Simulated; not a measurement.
# ZrPb: response at fixed volumes

Aim: for ZrPb, find the volume at zero pressure and compute its response at set volumes.

Method: DFT LDA, scalar-relativistic, plane waves, PAW.

## Step 1: The system as given

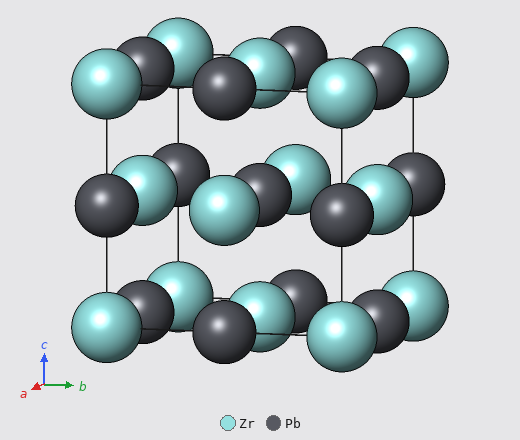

The starting structure, seen slightly off an axis (zirconium light teal, lead dark grey). Atoms on the faces are drawn again on the opposite ones. The cell drawn here is the conventional one, which holds 4 of the cells typed in the input.

As a file:

```
Zr Pb
1.0
     0.00000    3.02000    3.02000
     3.02000    0.00000    3.02000
     3.02000    3.02000    0.00000
Zr Pb
1 1
Direct
  0.00000 0.00000 0.00000
  0.50000 0.50000 0.50000
```

The cell was made up by rule, so the compound may not exist in this form.

The cell is the ideal cubic rocksalt prototype; whether it is the stable structure of this composition wasn't checked.

## Step 2: Seeking zero pressure, try 1

The input, input.yaml:

```yaml
crystal:
  lattice:
    - [0.0, 3.02, 3.02]
    - [3.02, 0.0, 3.02]
    - [3.02, 3.02, 0.0]
  atoms:
    - { symbol: Zr, position: [0.0, 0.0, 0.0] }
    - { symbol: Pb, position: [0.5, 0.5, 0.5] }
basis:
  ecutwfc: 420
kpoints:
  mp_grid: { grid: [6, 6, 6] }
hamiltonian:
  xc: lda
scf:
  occupations: { method: gaussian, width: 0.05 }
output:
  forces: true
  stress: true
  eigenvalues: true
```

Run with:

```bash
> dft run input.yaml --threads 1 --pin off --max-ram 1228MiB --backend cpu --events-out ev --progress --plain --runs-dir out
```

Log, cut to the lines that bear on the results:

```text
[...]
SCF converged after 6 iterations
Free energy (F): -15679.915307 eV
[...]
E sigma→0 (E₀):  -15679.914115 eV
Entropy (-TS):   -0.002384 eV (-1.192 meV/atom)
Fermi energy:    11.358742 eV
[...]
--- Forces (eV/Å), atoms counted from 1 ---
  atom   1  Zr    -0.00000000     0.00000000    -0.00000000
  atom   2  Pb     0.00000000    -0.00000000    -0.00000000
[...]
--- Stress (GPa, compression-positive) ---
       -8.402389       0.000000      -0.000000
        0.000000      -8.402389       0.000000
       -0.000000      -0.000000      -8.402389
  P = ⅓ Tr σ = -8.4024 GPa (-84.024 kbar)
--- Band table (eV; the first three rows and the last of 16) ---
  k-point 0: bands = ["-38.1440", "-16.1674", "-16.1674", "-16.1674", "-5.0372", "-5.0372", "-4.9243", "-4.9243", "-4.9243", "1.3574", "11.6533", "11.6533", "11.6533", "12.3569", "12.3569", "13.9814", "13.9814"]
[...]
```

Wall time 1.8 s (1 thread of an Arm CPU, shared host); peak memory 0.3 GiB.

## Step 3: Seeking zero pressure, try 2

Changes to input.yaml since step 2:

```diff
@@ -2,5 +2,5 @@
   lattice:
-    - [0.0, 3.02, 3.02]
-    - [3.02, 0.0, 3.02]
-    - [3.02, 3.02, 0.0]
+    - [0.0, 2.9478009905, 2.9478009905]
+    - [2.9478009905, 0.0, 2.9478009905]
+    - [2.9478009905, 2.9478009905, 0.0]
   atoms:
```

Run with:

```bash
> dft run input.yaml --threads 1 --pin off --max-ram 1228MiB --backend cpu --events-out ev --progress --plain --runs-dir out
```

Log, cut to the lines that bear on the results:

```text
[...]
SCF converged after 6 iterations
Free energy (F): -15680.063083 eV
[...]
E sigma→0 (E₀):  -15680.061851 eV
Entropy (-TS):   -0.002464 eV (-1.232 meV/atom)
Fermi energy:    12.460660 eV
[...]
--- Forces (eV/Å), atoms counted from 1 ---
  atom   1  Zr    -0.00000000     0.00000000    -0.00000000
  atom   2  Pb     0.00000000    -0.00000000     0.00000000
[...]
--- Stress (GPa, compression-positive) ---
       -3.517409       0.000000      -0.000000
       -0.000000      -3.517409       0.000000
        0.000000      -0.000000      -3.517409
  P = ⅓ Tr σ = -3.5174 GPa (-35.174 kbar)
--- Band table (eV; the first three rows and the last of 16) ---
  k-point 0: bands = ["-36.8539", "-14.9008", "-14.9008", "-14.9008", "-4.0530", "-4.0530", "-3.9192", "-3.9192", "-3.9192", "2.1188", "12.7757", "12.7757", "12.7757", "13.6106", "13.6106", "15.3114", "15.3114"]
[...]
```

Wall time 1.8 s (1 thread of an Arm CPU, shared host); peak memory 0.29 GiB.

## Step 4: Coarse point 3 of the search for the rest volume

Changes to input.yaml since step 3:

```diff
@@ -2,5 +2,5 @@
   lattice:
-    - [0.0, 2.9478009905, 2.9478009905]
-    - [2.9478009905, 0.0, 2.9478009905]
-    - [2.9478009905, 2.9478009905, 0.0]
+    - [0.0, 2.908139542, 2.908139542]
+    - [2.908139542, 0.0, 2.908139542]
+    - [2.908139542, 2.908139542, 0.0]
   atoms:
```

Run with:

```bash
> dft run input.yaml --threads 1 --pin off --max-ram 1228MiB --backend cpu --events-out ev --progress --plain --runs-dir out
```

Log, cut to the lines that bear on the results:

```text
[...]
SCF converged after 6 iterations
Free energy (F): -15680.085924 eV
[...]
E sigma→0 (E₀):  -15680.084674 eV
Entropy (-TS):   -0.002499 eV (-1.249 meV/atom)
Fermi energy:    13.112601 eV
[...]
--- Forces (eV/Å), atoms counted from 1 ---
  atom   1  Zr    -0.00000000     0.00000000     0.00000000
  atom   2  Pb     0.00000000    -0.00000000     0.00000000
[...]
--- Stress (GPa, compression-positive) ---
        0.065672      -0.000000      -0.000000
       -0.000000       0.065672       0.000000
        0.000000      -0.000000       0.065672
  P = ⅓ Tr σ = 0.0657 GPa (0.657 kbar)
--- Band table (eV; the first three rows and the last of 16) ---
  k-point 0: bands = ["-36.0961", "-14.1576", "-14.1576", "-14.1576", "-3.4809", "-3.4809", "-3.3341", "-3.3341", "-3.3341", "2.5702", "13.4370", "13.4370", "13.4370", "14.3535", "14.3535", "16.0999", "16.0999"]
[...]
```

It took 1.8 s on 1 thread of an Arm CPU, shared host; peak memory 0.29 GiB.

Symmetry fixes shape and atoms, so only the volume is sought, on a coarse mesh:

| try | volume (Å³/atom) | pressure (GPa) |
| --- | --- | --- |
| 1 | 27.544 | -8.40 |
| 2 | 25.615 | -3.52 |
| 3 | 24.595 | 0.07 |

## Step 5: Single point at 0.974 V0

The input, input.yaml:

```yaml
crystal:
  lattice:
    - [0.0, 2.8827, 2.8827]
    - [2.8827, 0.0, 2.8827]
    - [2.8827, 2.8827, 0.0]
  atoms:
    - { symbol: Zr, position: [0.0, 0.0, 0.0] }
    - { symbol: Pb, position: [0.5, 0.5, 0.5] }
basis:
  ecutwfc: 420
kpoints:
  mp_grid: { grid: [12, 12, 12] }
hamiltonian:
  xc: lda
scf:
  occupations: { method: fermi_dirac, width: 0.15 }
output:
  forces: true
  stress: true
  eigenvalues: true
```

Run with:

```bash
> dft run input.yaml --threads 1 --pin off --max-ram 1228MiB --backend cpu --events-out ev --progress --plain --runs-dir out
```

Log, cut to the lines that bear on the results:

```text
Warning: RAYON_NUM_THREADS=1 ignored (pool sized by the plan → 1); use --threads N
band count auto-derived: 18 (N_el = 26.0; filled up to band 13; 17 by the electrons, moments and atoms)
[...]
Pseudopotentials: kind: paw
Pseudopotential: Zr, paw, valence charge 12, recommended cutoff 420 eV (normal), Zr.paw
Pseudopotential: Pb, paw, valence charge 14, recommended cutoff 420 eV (normal), Pb.paw
Functional definition: SPW92
[...]
Crystal: 2 atoms, lattice volume = 47.910 Å³
Basis set: ecut = 420 eV, 941 PW (Γ)
Bands: 18, of which v1, the nominal top of the filled ones, is band 13 counted from 1 (12 counted from 0)
Symmetry: 48 space group operations
Space group: Fm-3m (ITA 225), of the structure as read, at distance tolerance 3.6e-5 Å
k-points: 72 of 1728
[...]
SCF iter   1: F=—  HF=-15680.114587 eV  |F-HF|=—  |Δ(HF+E_count)|=         —  Δρ=5.79e-3  dr2=1.37e-2  ethr=1.77e-3  ⟨swp⟩=5.7  Hψ=6778  notcnv=0
[...]
SCF iter   6: F=-15680.109852 eV  HF=-15680.109852 eV  |F-HF|=9.65e-9  |Δ(HF+E_count)|=   1.72e-8  Δρ=7.37e-6  dr2=2.89e-8  ethr=3.85e-10  ⟨swp⟩=6.3  Hψ=5806  notcnv=0
[...]
SCF converged after 6 iterations
Free energy (F): -15680.109852 eV
[...]
E sigma→0 (E₀):  -15680.081630 eV
Entropy (-TS):   -0.056443 eV (-28.222 meV/atom)
Fermi energy:    13.662704 eV
[...]
--- Forces (eV/Å), atoms counted from 1 ---
  atom   1  Zr    -0.00000000     0.00000000     0.00000000
  atom   2  Pb     0.00000000    -0.00000000    -0.00000000
[...]
--- Stress (GPa, compression-positive) ---
        2.926467       0.000000       0.000000
        0.000000       2.926467       0.000000
        0.000000      -0.000000       2.926467
  P = ⅓ Tr σ = 2.9265 GPa (29.265 kbar)
--- Band table (eV; the first three rows and the last of 72) ---
  k-point 0: bands = ["-35.6011", "-13.6718", "-13.6718", "-13.6718", "-3.0982", "-3.0982", "-2.9423", "-2.9423", "-2.9423", "2.8746", "13.8744", "13.8744", "13.8744", "14.8460", "14.8460", "16.6302", "16.6302", "16.6302"]
[...]
```

Run time: 5.3 s. Hardware: 1 thread of an Arm CPU, shared host; peak memory 0.34 GiB.

## Step 6: Phonons at Γ at 0.974 V0

Changes to input.yaml since step 5:

```diff
@@ -17,4 +17,5 @@
 output:
-  forces: true
-  stress: true
   eigenvalues: true
+phonons:
+  method: dfpt
+  eigenvectors: true
```

Run with:

```bash
> dft run input.yaml --threads 1 --pin off --max-ram 1228MiB --backend cpu --events-out ev --progress --plain --runs-dir out
```

Log, cut to the lines that bear on the results:

```text
Warning: RAYON_NUM_THREADS=1 ignored (pool sized by the plan → 1); use --threads N
band count auto-derived: 18 (N_el = 26.0; filled up to band 13; 17 by the electrons, moments and atoms)
[...]
Pseudopotentials: kind: paw
Pseudopotential: Zr, paw, valence charge 12, recommended cutoff 420 eV (normal), Zr.paw
Pseudopotential: Pb, paw, valence charge 14, recommended cutoff 420 eV (normal), Pb.paw
Functional definition: SPW92
[...]
Crystal: 2 atoms, lattice volume = 47.910 Å³
Basis set: ecut = 420 eV, 941 PW (Γ), exchange–correlation on 60×60×60 points (8 copies of the dense FFT grid, shifted against one another)
Bands: 18, of which v1, the nominal top of the filled ones, is band 13 counted from 1 (12 counted from 0)
Symmetry: 48 space group operations
k-points: 163 of 1728 (irreducible under 8 space group operations, time reversal used)
[...]
Free energy (F): -15680.109852 eV
[...]
E sigma→0 (E₀):  -15680.081631 eV
Entropy (-TS):   -0.056443 eV (-28.221 meV/atom)
Fermi energy:    13.662720 eV
[...]
--- Band table (eV; the first three rows and the last of 163) ---
  k-point 0: bands = ["-35.6010", "-13.6718", "-13.6718", "-13.6718", "-3.0984", "-3.0984", "-2.9425", "-2.9425", "-2.9425", "2.8746", "13.8744", "13.8744", "13.8744", "14.8461", "14.8461", "16.6302", "16.6302", "16.6302"]
[...]
--- Phonons (Γ-DFPT): 2 representative perturbations + reference, on 163 of 1728 k-points (Σ response iterations 6) ---
  k mesh reduced under 8 symmetry operations, with k and −k counted as one. Each operation leaves every solved perturbation unchanged. A smaller set is not used because it would not reduce the number of displacements times k-points to solve
  ASR residual: 8.107e-4 → 0.000e0 eV/Å²; symmetrization residual: 1.452e-5 eV/Å²
  ASR residual per site (eV/Å²): 8.11e-4 3.13e-5
  Γ frequencies (cm⁻¹): 0.00 0.00 0.00 190.47 190.47 190.47
  non-analytic LO–TO correction: not included (Born effective charges unavailable; polar crystals: no LO–TO splitting at Γ)
```

Run time: 72 s. Hardware: 1 thread of an Arm CPU, shared host; peak memory 0.7 GiB.

The optical modes at Γ, the three translations left out (i: imaginary):

| cm⁻¹ | meV | modes |
| --- | --- | --- |
| 190 | 23.6 | 3 |

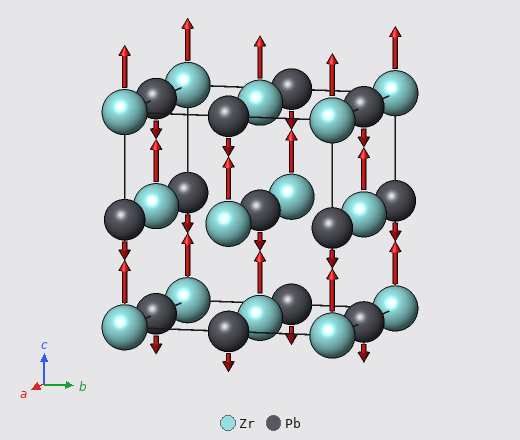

Displacements in the lowest optical mode (190 cm⁻¹), as red arrows in proportion to each atom's move. It is one member of a degenerate level, so its direction within the level is arbitrary.

## Step 7: Single point at 1.024 V0

The input, input.yaml:

```yaml
crystal:
  lattice:
    - [0.0, 2.9312, 2.9312]
    - [2.9312, 0.0, 2.9312]
    - [2.9312, 2.9312, 0.0]
  atoms:
    - { symbol: Zr, position: [0.0, 0.0, 0.0] }
    - { symbol: Pb, position: [0.5, 0.5, 0.5] }
basis:
  ecutwfc: 420
kpoints:
  mp_grid: { grid: [12, 12, 12] }
hamiltonian:
  xc: lda
scf:
  occupations: { method: fermi_dirac, width: 0.15 }
output:
  forces: true
  stress: true
  eigenvalues: true
```

Run with:

```bash
> dft run input.yaml --threads 1 --pin off --max-ram 1228MiB --backend cpu --events-out ev --progress --plain --runs-dir out
```

Log, cut to the lines that bear on the results:

```text
Warning: RAYON_NUM_THREADS=1 ignored (pool sized by the plan → 1); use --threads N
band count auto-derived: 18 (N_el = 26.0; filled up to band 13; 17 by the electrons, moments and atoms)
[...]
Pseudopotentials: kind: paw
Pseudopotential: Zr, paw, valence charge 12, recommended cutoff 420 eV (normal), Zr.paw
Pseudopotential: Pb, paw, valence charge 14, recommended cutoff 420 eV (normal), Pb.paw
Functional definition: SPW92
[...]
Crystal: 2 atoms, lattice volume = 50.369 Å³
Basis set: ecut = 420 eV, 941 PW (Γ)
Bands: 18, of which v1, the nominal top of the filled ones, is band 13 counted from 1 (12 counted from 0)
Symmetry: 48 space group operations
Space group: Fm-3m (ITA 225), of the structure as read, at distance tolerance 3.7e-5 Å
k-points: 72 of 1728
[...]
SCF iter   1: F=—  HF=-15680.120169 eV  |F-HF|=—  |Δ(HF+E_count)|=         —  Δρ=5.63e-3  dr2=1.39e-2  ethr=1.77e-3  ⟨swp⟩=5.6  Hψ=6755  notcnv=0
[...]
SCF iter   6: F=-15680.115561 eV  HF=-15680.115561 eV  |F-HF|=1.20e-8  |Δ(HF+E_count)|=   9.65e-9  Δρ=7.74e-6  dr2=3.55e-8  ethr=3.85e-10  ⟨swp⟩=6.2  Hψ=5824  notcnv=0
[...]
SCF converged after 6 iterations
Free energy (F): -15680.115561 eV
[...]
E sigma→0 (E₀):  -15680.085660 eV
Entropy (-TS):   -0.059803 eV (-29.901 meV/atom)
Fermi energy:    12.828350 eV
[...]
--- Forces (eV/Å), atoms counted from 1 ---
  atom   1  Zr    -0.00000000     0.00000000    -0.00000000
  atom   2  Pb     0.00000000    -0.00000000     0.00000000
[...]
--- Stress (GPa, compression-positive) ---
       -1.959180       0.000000       0.000000
        0.000000      -1.959180      -0.000000
        0.000000      -0.000000      -1.959180
  P = ⅓ Tr σ = -1.9592 GPa (-19.592 kbar)
--- Band table (eV; the first three rows and the last of 72) ---
  k-point 0: bands = ["-36.5500", "-14.6022", "-14.6022", "-14.6022", "-3.8143", "-3.8143", "-3.6749", "-3.6749", "-3.6749", "2.3054", "13.0444", "13.0444", "13.0444", "13.9116", "13.9116", "15.6368", "15.6368", "15.6368"]
[...]
```

Run time: 5.4 s. Hardware: 1 thread of an Arm CPU, shared host; peak memory 0.35 GiB.

## Step 8: Changing settings: ecutwfc 200 eV, mp_grid.grid [4, 4, 4], eigensolver.kind davidson

Changes to input.yaml since step 7:

```diff
@@ -9,5 +9,5 @@
 basis:
-  ecutwfc: 420
+  ecutwfc: "200 eV"
 kpoints:
-  mp_grid: { grid: [12, 12, 12] }
+  mp_grid: { grid: [4, 4, 4] }
 hamiltonian:
@@ -16,5 +16,6 @@
   occupations: { method: fermi_dirac, width: 0.15 }
+  eigensolver: { kind: davidson }
 output:
   forces: true
+  eigenvalues: true
   stress: true
-  eigenvalues: true
```

Run with:

```bash
> dft run input.yaml --threads 1 --pin off --max-ram 1228MiB --backend cpu --events-out ev --progress --plain --runs-dir out
```

Log, cut to the lines that bear on the results:

```text
Warning: basis.ecutwfc = 200 eV is below the records' recommended 420 eV, and the density's cutoff is lower with it unless basis.ecutrho_ratio is high enough to keep the records' density cutoff: compare with a run at a higher cutoff
Warning: RAYON_NUM_THREADS=1 ignored (pool sized by the plan → 1); use --threads N
band count auto-derived: 18 (N_el = 26.0; filled up to band 13; 17 by the electrons, moments and atoms)
[...]
Pseudopotentials: kind: paw
Pseudopotential: Zr, paw, valence charge 12, recommended cutoff 420 eV (normal), Zr.paw
Pseudopotential: Pb, paw, valence charge 14, recommended cutoff 420 eV (normal), Pb.paw
Functional definition: SPW92
[...]
Crystal: 2 atoms, lattice volume = 50.369 Å³
Basis set: ecut = 200 eV, 331 PW (Γ)
Bands: 18, of which v1, the nominal top of the filled ones, is band 13 counted from 1 (12 counted from 0)
Symmetry: 48 space group operations
Space group: Fm-3m (ITA 225), of the structure as read, at distance tolerance 3.7e-5 Å
k-points: 8 of 64
[...]
SCF iter   1: F=—  HF=-15673.669441 eV  |F-HF|=—  |Δ(HF+E_count)|=         —  Δρ=5.91e-2  dr2=8.96e-1  ethr=1.77e-3  ⟨swp⟩=6.1  Hψ=578  notcnv=0
[...]
SCF iter   7: F=-15673.238892 eV  HF=-15673.238892 eV  |F-HF|=2.26e-9  |Δ(HF+E_count)|=   2.31e-7  Δρ=3.32e-6  dr2=3.75e-9  ethr=2.44e-9  ⟨swp⟩=3.8  Hψ=299  notcnv=0
[...]
SCF converged after 7 iterations
Free energy (F): -15673.238892 eV
[...]
E sigma→0 (E₀):  -15673.208149 eV
Entropy (-TS):   -0.061485 eV (-30.742 meV/atom)
Fermi energy:    13.054337 eV
[...]
--- Forces (eV/Å), atoms counted from 1 ---
  atom   1  Zr    -0.00000000     0.00000000     0.00000000
  atom   2  Pb     0.00000000    -0.00000000    -0.00000000
[...]
--- Stress (GPa, compression-positive) ---
       -1.949293      -0.000000       0.000000
       -0.000000      -1.949293       0.000000
       -0.000000      -0.000000      -1.949293
  P = ⅓ Tr σ = -1.9493 GPa (-19.493 kbar)
--- Band table (eV; the first three rows and the last of 8) ---
  k-point 0: bands = ["-36.8214", "-14.6739", "-14.6739", "-14.6739", "-4.6857", "-4.6857", "-4.5295", "-4.5295", "-4.5295", "2.1734", "13.1585", "13.1585", "13.1585", "14.0749", "14.0749", "15.9152", "15.9152", "15.9152"]
[...]
```

It took 1.1 s on 1 thread of an Arm CPU, shared host; peak memory 0.25 GiB.

| run | ending | energy change | pressure (GPa) | gap (eV) | force (eV/Å) | cycles | time |
| --- | --- | --- | --- | --- | --- | --- | --- |
| step 7 | converged | 0 | -2.0 | 0.00 | 0.00 | 6 | 5.4 s |
| variant | converged | +3.44 eV/atom | -1.9 | 0.00 | 0.00 | 7 | 1.1 s |

Changing the cutoff, k-point mesh and solver moves the energy by +3.44 eV/atom. The log warns that the cutoff is under what these potentials recommend, so the shift holds truncation error. Cost: 7 SCF cycles against 6, 1.1 s against 5.4 s. The variant is not converged in its settings.

## Step 9: Phonons at Γ at 1.024 V0

Changes to input.yaml since step 7:

```diff
@@ -17,4 +17,5 @@
 output:
-  forces: true
-  stress: true
   eigenvalues: true
+phonons:
+  method: dfpt
+  eigenvectors: true
```

Run with:

```bash
> dft run input.yaml --threads 1 --pin off --max-ram 1228MiB --backend cpu --events-out ev --progress --plain --runs-dir out
```

Log, cut to the lines that bear on the results:

```text
Warning: RAYON_NUM_THREADS=1 ignored (pool sized by the plan → 1); use --threads N
band count auto-derived: 18 (N_el = 26.0; filled up to band 13; 17 by the electrons, moments and atoms)
[...]
Pseudopotentials: kind: paw
Pseudopotential: Zr, paw, valence charge 12, recommended cutoff 420 eV (normal), Zr.paw
Pseudopotential: Pb, paw, valence charge 14, recommended cutoff 420 eV (normal), Pb.paw
Functional definition: SPW92
[...]
Crystal: 2 atoms, lattice volume = 50.369 Å³
Basis set: ecut = 420 eV, 941 PW (Γ), exchange–correlation on 60×60×60 points (8 copies of the dense FFT grid, shifted against one another)
Bands: 18, of which v1, the nominal top of the filled ones, is band 13 counted from 1 (12 counted from 0)
Symmetry: 48 space group operations
k-points: 163 of 1728 (irreducible under 8 space group operations, time reversal used)
[...]
Free energy (F): -15680.115562 eV
[...]
E sigma→0 (E₀):  -15680.085661 eV
Entropy (-TS):   -0.059801 eV (-29.901 meV/atom)
Fermi energy:    12.828371 eV
[...]
--- Band table (eV; the first three rows and the last of 163) ---
  k-point 0: bands = ["-36.5499", "-14.6022", "-14.6022", "-14.6022", "-3.8145", "-3.8145", "-3.6751", "-3.6751", "-3.6751", "2.3054", "13.0444", "13.0444", "13.0444", "13.9116", "13.9116", "15.6368", "15.6368", "15.6368"]
[...]
--- Phonons (Γ-DFPT): 2 representative perturbations + reference, on 163 of 1728 k-points (Σ response iterations 6) ---
  k mesh reduced under 8 symmetry operations, with k and −k counted as one. Each operation leaves every solved perturbation unchanged. A smaller set is not used because it would not reduce the number of displacements times k-points to solve
  ASR residual: 9.346e-4 → 0.000e0 eV/Å²; symmetrization residual: 1.125e-5 eV/Å²
  ASR residual per site (eV/Å²): 9.35e-4 4.35e-5
  Γ frequencies (cm⁻¹): 0.00 0.00 0.00 175.18 175.18 175.18
  non-analytic LO–TO correction: not included (Born effective charges unavailable; polar crystals: no LO–TO splitting at Γ)
```

Run time: 73 s. Hardware: 1 thread of an Arm CPU, shared host; peak memory 0.72 GiB.

The optical modes at Γ, the three translations left out (i: imaginary):

| cm⁻¹ | THz | modes |
| --- | --- | --- |
| 175 | 5.25 | 3 |

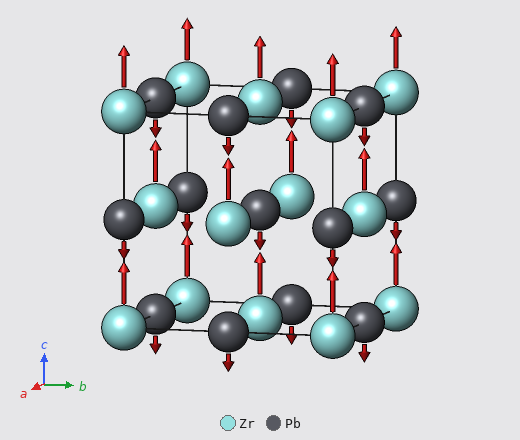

Displacements in the lowest optical mode (175 cm⁻¹), as red arrows in proportion to each atom's move. It is one member of a degenerate level, so its direction within the level is arbitrary.

## Step 10: The volumes side by side

Pressures: 2.9, -2.0 GPa. Modes by rank, without the LO field; the k mesh follows the cell.

|  | 0.974 V0 | 1.024 V0 |
| --- | --- | --- |
| volume (Å³/atom) | 23.96 | 25.18 |
| gap on the mesh (eV) | 0.00 | 0.00 |
| mode 1 (cm⁻¹) | 190 | 175 |

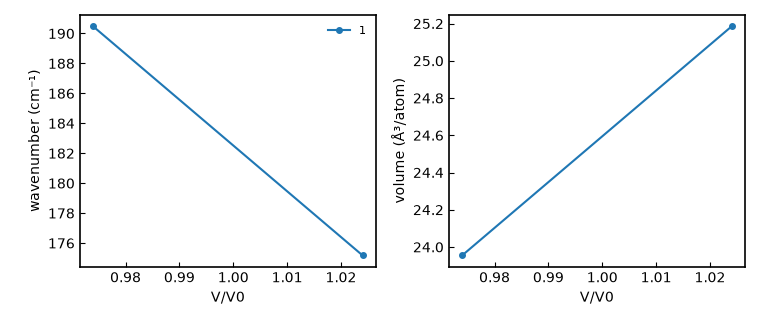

Optical modes at Γ by rank (imaginary ones below zero) and volume.

## Step 11: What came out

| quantity | value |
| --- | --- |
| reference volume V0, last point of the coarse search | 24.59 Å³/atom at 0.1 GPa |
| pressure, gap at 0.974 V0 | 2.9 GPa, none (metal) |
| optical modes at Γ at 0.974 V0 | 190 cm⁻¹ |
| pressure, gap at 1.024 V0 | -2.0 GPa, none (metal) |
| optical modes at Γ at 1.024 V0 | 175 cm⁻¹ |
| step 8, run with ecutwfc 200 eV, mp_grid.grid [4, 4, 4], eigensolver.kind davidson (against step 7) | +3.44 eV/atom |

All optical modes at Γ at 0.974 V0 are real, so no distortion that keeps the cell lowers the energy to second order; other wave vectors were not tested by this run. All optical modes at Γ at 1.024 V0 are real. From the smallest to the largest volume the highest mode goes from 190 to 175 cm⁻¹ and the lowest from 190 to 175 cm⁻¹. The runs treat Pb without spin-orbit coupling. For a metal these values are sensitive to the k mesh.
